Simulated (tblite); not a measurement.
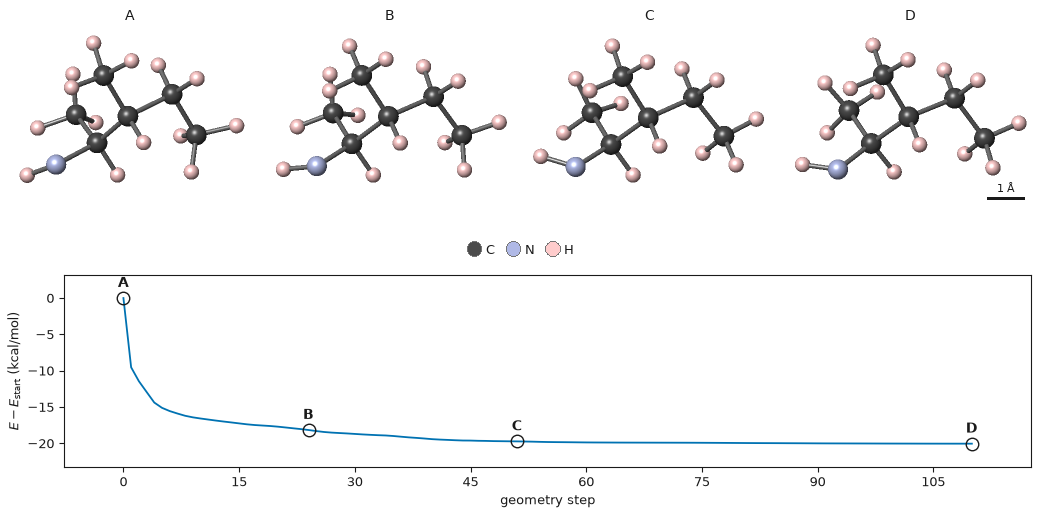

Frames of a relaxation of C₆H₁₄N (multiplicity 2), marked on the history of the run. A ball-and-stick model, seen from a free direction.

All numbers below come from GFN2-xTB geometry optimisation, gas phase in tblite. 

What happens along the run?

The energy falls by 20.0 kcal/mol in 110 geometry steps. An H atom moves most after the best rigid fit: 0.92 Å. By element the largest moves are H 0.92 Å, C 0.24 Å, N 0.14 Å. Near-neighbour distances that change, for instance: C–C 1.470 → 1.566 Å, C–N 1.482 → 1.393 Å, C–C 1.467 → 1.531 Å, C–H 1.124 → 1.087 Å. Among the angles between lasting bonds that change: C–C–N 108.8° → 116.3°, C–C–C 107.6° → 114.2°, C–C–C 116.9° → 110.3°. Among other motions, groups turn about C–C by about 40°, C–N by about 30°, C–C by about 25°. The run took 0.73 s on 1 thread of Arm Neoverse V1, on a shared host. From step 0 to 24: an H atom moves most (0.36 Å), energy −18.2 kcal/mol. From step 24 to 51: an H atom moves most (0.41 Å), energy −1.56 kcal/mol. From step 51 to 110: an H atom moves most (0.37 Å), energy −0.32 kcal/mol.
